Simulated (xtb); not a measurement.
# Frequency calculation of C3H4BrF

The run: frequency calculation of C3H4BrF. Method and program: GFN1-xTB (xtb 6.7.1 later snapshot).

The geometry was optimised with GFN1-xTB.

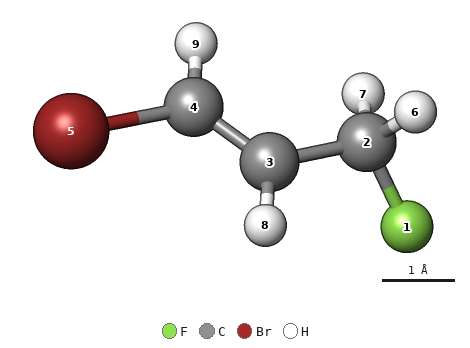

*The structure (ball-and-stick view, seen at a tilt; atoms are numbered from 1 in the order of the input).*

## Input (coord)
```
$coord
     -2.547067357077     -3.296003614789      0.624819045846  f
     -1.856674814706     -0.827794528892      0.985189817812  c
      0.126460472260     -0.126271499647     -0.910375560538  c
      2.132102397370      1.252510475402     -0.336900373498  c
      4.607057805531      2.195238147194     -2.761437888654  br
     -3.570883176877      0.313165413373      0.724691071533  h
     -1.187673972066     -0.648894156674      2.937579260731  h
     -0.193621338729     -0.825885905506     -2.808321993806  h
      2.490299984293      1.963935669540      1.544775517837  h
$end
```

Run on 1 thread of Arm Neoverse V2, 24 GiB of memory available, shared host.

Run as:
```bash
xtb --hess --uhf 0 --gfn 1 -P 1 -- coord | tee run.log
```

## What the program printed
```
* xtb version 6.7.1
   ID    Z sym.   atoms
    1    9 f      1
    2    6 c      2-4
    3   35 br     5
    4    1 h      6-9

           -------------------------------------------------
          |                Calculation Setup                |
           -------------------------------------------------

          program call               : xtb --hess --uhf 0 --gfn 1 -P 1 -- coord
          coordinate file            : coord
          omp threads                :                     1

           -------------------------------------------------
          |                 G F N 1 - x T B                 |
           -------------------------------------------------

      * Hamiltonian:
        H0-scaling (s, p, d)           1.850000    2.250000    2.000000
        zeta-weighting                 0.000000
      * Dispersion:
        s8                             2.400000
        a1                             0.630000
        a2                             5.000000
        s9                             0.000000
      * Repulsion:
        kExp                           1.500000
        rExp                           1.000000
      * Coulomb:
        alpha                          2.000000
        third order                    atomic
        anisotropic                    false
      * Halogen bond correction:
        rad-scale                      1.300000
        damping                        0.440000

          ...................................................
          :                      SETUP                      :
          :.................................................:
          :  # basis functions                  34          :
          :  # atomic orbitals                  33          :
          :  # shells                           19          :
          :  # electrons                        30          :
          :  # halogen bonds                     0          :
          :  max. iterations                   250          :
          :  Hamiltonian                  GFN1-xTB          :
          :  restarted?                      false          :
          :  GBSA solvation                  false          :
          :  PC potential                    false          :
          :  electronic temp.          300.0000000     K    :
          :  accuracy                    1.0000000          :
          :  -> integral cutoff          0.2500000E+02      :
          :  -> integral neglect         0.1000000E-07      :
          :  -> SCF convergence          0.1000000E-05 Eh   :
          :  -> wf. convergence          0.2000000E-04 e    :
          :  Broyden damping             0.4000000          :
          :  net charge                          0          :
          :  unpaired electrons                  0          :
          ...................................................

 iter      E             dE          RMSdq      gap      omega  full diag
   1    -17.6110782 -0.176111E+02  0.762E+00    4.38       0.0  T
   2    -17.6303559 -0.192776E-01  0.459E+00    4.26       1.0  T
   3    -17.6304328 -0.768995E-04  0.562E-01    4.45       1.0  T
   4    -17.6313032 -0.870429E-03  0.183E-01    4.26       1.0  T
   5    -17.6316142 -0.311038E-03  0.337E-02    4.34       1.0  T
   6    -17.6316193 -0.504817E-05  0.961E-03    4.34       3.5  T
   7    -17.6316198 -0.545267E-06  0.113E-03    4.34      29.6  T
   8    -17.6316198 -0.491472E-08  0.103E-03    4.34      32.3  T
   9    -17.6316198 -0.564975E-08  0.105E-04    4.34     318.2  T
  10    -17.6316198 -0.361098E-10  0.231E-05    4.34    1441.7  T

   *** convergence criteria satisfied after 10 iterations ***

         #    Occupation            Energy/Eh            Energy/eV
      -------------------------------------------------------------
         1        2.0000           -0.8471460             -23.0520
       ...           ...                  ...                  ...
         9        2.0000           -0.5361385             -14.5891
        10        2.0000           -0.5209908             -14.1769
        11        2.0000           -0.5037973             -13.7090
        12        2.0000           -0.4853122             -13.2060
        13        2.0000           -0.4845127             -13.1843
        14        2.0000           -0.4454250             -12.1206
        15        2.0000           -0.4316678             -11.7463 (HOMO)
        16                         -0.2722279              -7.4077 (LUMO)
        17                         -0.2467220              -6.7136
        18                         -0.1360271              -3.7015
        19                         -0.1155835              -3.1452
        20                         -0.1086742              -2.9572
       ...                                ...                  ...
        33                          0.5884671              16.0130
      -------------------------------------------------------------
                  HL-Gap            0.1594399 Eh            4.3386 eV
             Fermi-level           -0.3519478 Eh           -9.5770 eV

 SCC (total)                   0 d,  0 h,  0 min,  0.005 sec
 SCC setup                      ...        0 min,  0.000 sec (  1.194%)
 Dispersion                     ...        0 min,  0.000 sec (  0.567%)
 classical contributions        ...        0 min,  0.000 sec (  0.117%)
 integral evaluation            ...        0 min,  0.001 sec ( 22.161%)
 iterations                     ...        0 min,  0.002 sec ( 37.138%)
 molecular gradient             ...        0 min,  0.002 sec ( 36.800%)
 printout                       ...        0 min,  0.000 sec (  1.856%)

         :::::::::::::::::::::::::::::::::::::::::::::::::::::
         ::                     SUMMARY                     ::
         :::::::::::::::::::::::::::::::::::::::::::::::::::::
         :: total energy             -17.485428927627 Eh    ::
         :: gradient norm              0.000032913569 Eh/a0 ::
         :: HOMO-LUMO gap              4.338580012884 eV    ::
         ::.................................................::
         :: SCC energy               -17.631619829310 Eh    ::
         :: -> electrostatic           0.022800911024 Eh    ::
         :: repulsion energy           0.149018550012 Eh    ::
         :: dispersion energy         -0.002827648329 Eh    ::
         :: halogen bond corr.         0.000000000000 Eh    ::
         :: add. restraining           0.000000000000 Eh    ::
         :: total charge              -0.000000000000 e     ::
         :::::::::::::::::::::::::::::::::::::::::::::::::::::

           -------------------------------------------------
          |                Numerical Hessian                |
           -------------------------------------------------
step length          :   0.00500
SCC accuracy         :   0.30000
Hessian scale factor :   1.00000
frozen atoms in %    :   0.00000    0
RMS gradient         :   0.00003
estimated CPU  time      0.00 min

writing file <hessian>, containing the non-mass-weighted Hessian matrix in atomic units (Eₕ/Bohr²).

 projected vibrational frequencies (cm⁻¹)
eigval :       -0.00    -0.00    -0.00     0.00     0.00     0.00
eigval :       58.68   132.69   205.00   319.75   430.53   694.20
eigval :      776.06   948.17   976.12  1058.98  1086.53  1181.00
eigval :     1222.15  1251.62  1322.43  1432.61  1678.78  2971.97
eigval :     3004.81  3117.11  3120.32
           -------------------------------------------------
          |                Property Printout                |
           -------------------------------------------------

    * Orbital Energies and Occupations

         #    Occupation            Energy/Eh            Energy/eV
      -------------------------------------------------------------
         1        2.0000           -0.8471458             -23.0520
       ...           ...                  ...                  ...
         3        2.0000           -0.6790282             -18.4773
         4        2.0000           -0.6510872             -17.7170
         5        2.0000           -0.6199307             -16.8692
         6        2.0000           -0.5915031             -16.0956
         7        2.0000           -0.5800754             -15.7847
         8        2.0000           -0.5785057             -15.7419
         9        2.0000           -0.5361386             -14.5891
        10        2.0000           -0.5209908             -14.1769
        11        2.0000           -0.5037973             -13.7090
        12        2.0000           -0.4853122             -13.2060
        13        2.0000           -0.4845127             -13.1843
        14        2.0000           -0.4454250             -12.1206
        15        2.0000           -0.4316678             -11.7463 (HOMO)
        16                         -0.2722280              -7.4077 (LUMO)
        17                         -0.2467221              -6.7136
        18                         -0.1360271              -3.7015
        19                         -0.1155836              -3.1452
        20                         -0.1086742              -2.9572
        21                         -0.1052442              -2.8638
        22                         -0.0950075              -2.5853
        23                         -0.0862840              -2.3479
        24                         -0.0696393              -1.8950
        25                         -0.0519271              -1.4130
        26                         -0.0108877              -0.2963
       ...                                ...                  ...
        33                          0.5884670              16.0130
      -------------------------------------------------------------
                  HL-Gap            0.1594398 Eh            4.3386 eV
             Fermi-level           -0.3519479 Eh           -9.5770 eV

  Mulliken/CM5 charges         n(s)   n(p)   n(d)
     1     -0.28281 -0.31285   1.824  5.459  0.000
     2      0.21273  0.13236   1.021  2.766  0.000
     3     -0.06465 -0.12348   1.071  2.994  0.000
     4      0.03866 -0.02920   1.083  2.878  0.000
     5     -0.06084 -0.04911   1.949  5.105  0.007
     6      0.03793  0.09342   0.962  0.000  0.000
     7      0.03243  0.08857   0.968  0.000  0.000
     8      0.05507  0.11264   0.945  0.000  0.000
     9      0.03149  0.08765   0.969  0.000  0.000

Wiberg/Mayer (AO) data.
largest (>0.10) Wiberg bond orders for each atom

 ---------------------------------------------------------------------------
     #   Z sym  total        # sym  WBO       # sym  WBO       # sym  WBO
 ---------------------------------------------------------------------------
     1   9      0.999 --     2      0.906
     2   6      3.882 --     3      1.006     7      0.971     6      0.961
                             1      0.906
     3   6      3.991 --     4      1.916     2      1.006     8      0.969
     4   6      3.967 --     3      1.916     5      1.021     9      0.982
     5  35      1.152 --     4      1.021
     6   1      1.020 --     2      0.961
     7   1      1.017 --     2      0.971
     8   1      1.004 --     3      0.969
     9   1      1.008 --     4      0.982
 ---------------------------------------------------------------------------

Topologies differ in total number of bonds
Writing topology from bond orders to xtbtopo.mol

 dipole moment from electron density (au)
     X       Y       Z
  -0.1649   0.6885   0.4512  total (Debye):    2.134

           -------------------------------------------------
          |               Frequency Printout                |
           -------------------------------------------------
 projected vibrational frequencies (cm⁻¹)
eigval :       -0.00    -0.00    -0.00     0.00     0.00     0.00
eigval :       58.68   132.69   205.00   319.75   430.53   694.20
eigval :      776.06   948.17   976.12  1058.98  1086.53  1181.00
eigval :     1222.15  1251.62  1322.43  1432.61  1678.78  2971.97
eigval :     3004.81  3117.11  3120.32
Molecule has no symmetry elements
It seems to be the C1 point group
 reduced masses (amu)
    1:      8.62    2:      6.89    3:      4.43    4:     10.65    5:     11.59    6:      9.93
    7:      2.82    8:      7.39    9:      3.29   10:      5.48   11:      4.19   12:      1.71
   13:      4.41   14:      1.51   15:      1.19   16:      6.06   17:      3.02   18:      1.20
   19:      1.09   20:      1.24   21:      1.31   22:      1.09   23:      8.38   24:      1.06
   25:      1.09   26:      1.09   27:      1.09
 IR intensities (km·mol⁻¹)
    1:      1.03    2:      1.32    3:      4.76    4:      0.76    5:      0.23    6:      0.33
    7:      1.62    8:      3.82    9:      0.85   10:      0.51   11:      7.75   12:      0.66
   13:      5.50   14:      6.48   15:     36.47   16:     70.59   17:     20.39   18:      8.61
   19:      7.04   20:      8.76   21:     13.84   22:      2.00   23:     21.70   24:     21.33
   25:     21.78   26:      1.75   27:     19.12
 Raman intensities (Ä⁴*amu⁻¹)
    1:      0.00    2:      0.00    3:      0.00    4:      0.00    5:      0.00    6:      0.00
    7:      0.00    8:      0.00    9:      0.00   10:      0.00   11:      0.00   12:      0.00
   13:      0.00   14:      0.00   15:      0.00   16:      0.00   17:      0.00   18:      0.00
   19:      0.00   20:      0.00   21:      0.00   22:      0.00   23:      0.00   24:      0.00
   25:      0.00   26:      0.00   27:      0.00
 output can be read by thermo (or use thermo option).
 writing <g98.out> molden fake output.
 recommended (thermochemical) frequency scaling factor: 1.0
           -------------------------------------------------
          |             Thermodynamic Functions             |
           -------------------------------------------------

c1  symmetry found (for desy threshold:  0.10E+00) used in thermo

          ...................................................
          :                      SETUP                      :
          :.................................................:
          :  # frequencies                          21      :
          :  # imaginary freq.                       0      :
          :  linear?                             false      :
          :  only rotor calc.                    false      :
          :  symmetry                               c1      :
          :  rotational number                       1      :
          :  scaling factor                  1.0000000      :
          :  rotor cutoff                   50.0000000 cm⁻¹ :
          :  imag. cutoff                  -20.0000000 cm⁻¹ :
          :.................................................:

    mode    ω/cm⁻¹     T·S(HO)/kcal·mol⁻¹    T·S(FR)/kcal·mol⁻¹   T·S(vib)
   ------------------------------------------------------------------------
       1     58.68    -1.34202 ( 65.48%)    -1.00892 ( 34.52%)    -1.22703
       2    132.69    -0.86662 ( 98.02%)    -0.76732 (  1.98%)    -0.86466
       3    205.00    -0.62247 ( 99.65%)    -0.63850 (  0.35%)    -0.62252
   ------------------------------------------------------------------------

   temp. (K)  partition function   enthalpy   heat capacity  entropy
                                   cal/mol     cal/K/mol   cal/K/mol   J/K/mol
 298.15  VIB   22.0                 1962.960     12.243     12.333
         ROT  0.210E+06              888.727      2.981     27.332
         INT  0.461E+07             2851.687     15.224     39.665
         TR   0.501E+26             1481.212      4.968     40.699
         TOT                        4332.8995    20.1916    80.3634   336.2403

       T/K    H(0)-H(T)+PV         H(T)/Eh          T*S/Eh         G(T)/Eh
   ------------------------------------------------------------------------
    298.15    0.690491E-02    0.683916E-01    0.381832E-01    0.302083E-01
   ------------------------------------------------------------------------

         :::::::::::::::::::::::::::::::::::::::::::::::::::::
         ::                  THERMODYNAMIC                  ::
         :::::::::::::::::::::::::::::::::::::::::::::::::::::
         :: total free energy         -17.455220607189 Eh   ::
         ::.................................................::
         :: total energy              -17.485428927628 Eh   ::
         :: zero point energy           0.061486636529 Eh   ::
         :: G(RRHO) w/o ZPVE           -0.031278316089 Eh   ::
         :: G(RRHO) contrib.            0.030208320440 Eh   ::
         :::::::::::::::::::::::::::::::::::::::::::::::::::::

           -------------------------------------------------
          | TOTAL ENERGY              -17.485428927628 Eh   |
          | TOTAL ENTHALPY            -17.417037376191 Eh   |
          | TOTAL FREE ENERGY         -17.455220607189 Eh   |
          | GRADIENT NORM               0.000032906328 Eh/α |
          | HOMO-LUMO GAP               4.338578036623 eV   |
           -------------------------------------------------

------------------------------------------------------------------------
------------------------------------------------------------------------
 total:
 *  cpu-time:     0 d,  0 h,  0 min,  0.216 sec
 * ratio c/w:     1.000 speedup
 SCF:
 *  cpu-time:     0 d,  0 h,  0 min,  0.005 sec
 * ratio c/w:     1.000 speedup
 analytical hessian:
 *  cpu-time:     0 d,  0 h,  0 min,  0.207 sec
 * ratio c/w:     1.000 speedup
```

## File vibspectrum
```
$vibrational spectrum
#  mode     symmetry     wave number   IR intensity    selection rules
#                         cm**(-1)      (km*mol⁻¹)        IR
     1                      -0.00         0.00000          -
     2                      -0.00         0.00000          -
     3                      -0.00         0.00000          -
     4                       0.00         0.00000          -
     5                       0.00         0.00000          -
     6                       0.00         0.00000          -
     7        a             58.68         1.61891         YES
     8        a            132.69         3.81757         YES
     9        a            205.00         0.85133         YES
    10        a            319.75         0.51339         YES
    11        a            430.53         7.75473         YES
    12        a            694.20         0.65911         YES
    13        a            776.06         5.50187         YES
    14        a            948.17         6.48279         YES
    15        a            976.12        36.46704         YES
    16        a           1058.98        70.58848         YES
    17        a           1086.53        20.38757         YES
    18        a           1181.00         8.60895         YES
    19        a           1222.15         7.03973         YES
    20        a           1251.62         8.76125         YES
    21        a           1322.43        13.84131         YES
    22        a           1432.61         2.00450         YES
    23        a           1678.78        21.70335         YES
    24        a           2971.97        21.33113         YES
    25        a           3004.81        21.78300         YES
    26        a           3117.11         1.75411         YES
    27        a           3120.32        19.12419         YES
$end
```

## Standard error
```
normal termination of xtb
```

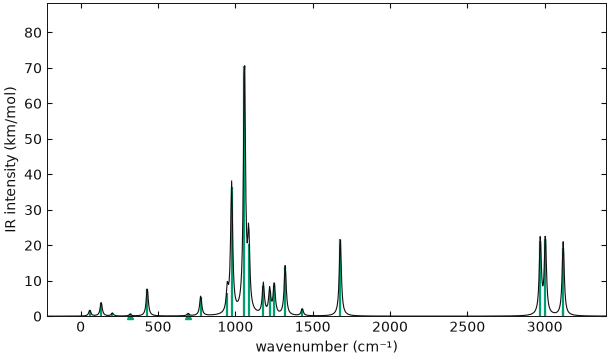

*Harmonic infrared spectrum, unscaled: sticks (degenerate modes added up, dark ones marked on the axis) with a Lorentzian envelope of 16 cm⁻¹ full width, scaled to the tallest stick.*

21 modes from 59 to 3120 cm⁻¹, none imaginary. The strongest line is at 1059 cm⁻¹ (71 km/mol).

## Results in brief

| quantity | value |
| --- | --- |
| outcome | converged |
| electrons treated | 30 |
| total energy | −17.485429 hartree |
| dispersion energy | −0.002828 hartree |
| basis functions | 34 |
| HOMO | −11.75 eV |
| LUMO | −7.41 eV |
| zero-point energy | 0.061487 hartree |
| dipole moment | 2.13 D |
| wavenumbers, lowest and highest | 59 and 3120 cm⁻¹ |
| peak memory | 0.078 GiB |
